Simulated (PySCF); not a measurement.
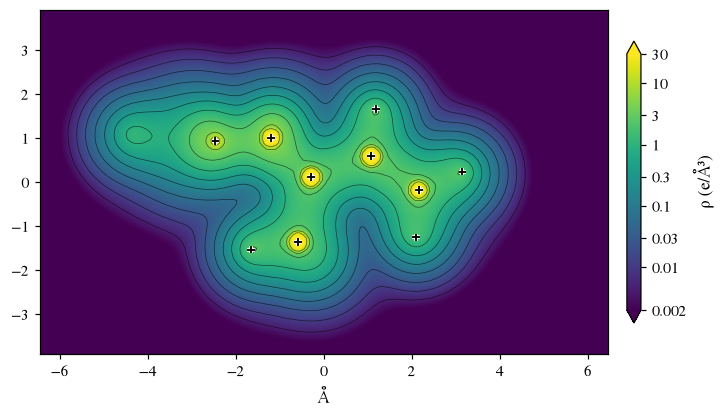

The total electron density on a plane through atoms (crosses mark nuclei in the plane).

These are results of CAM-B3LYP/def2-SVPD, SCF density, gas phase in PySCF 2.14.0, not measurements.

Candidates:
A. C$_{5}$H$_{8}$N$_{2}$ (SMILES C=C/C(C)=N/N=C)
B. F$_{3}$HSSi (SMILES F[Si](F)(F)S)

Question: Which system is this?

Answer: Candidate A: C$_{5}$H$_{8}$N$_{2}$ on the plane of atoms C2, C3 and N5, which holds C, N and H. C–N (1.28 Å): ρ is about 2.7 e/Å³ halfway. N–N (1.27 Å): the density is about 2.9 e/Å³ at the midpoint.

Time and hardware: of two timed runs behind this (TDDFT CAM-B3LYP/def2-SVPD), the shorter took 8 s of wall time and the longer 52 s, on one thread of Intel Xeon 6975P-C or Intel Xeon Platinum 8375C. Shared hosts.
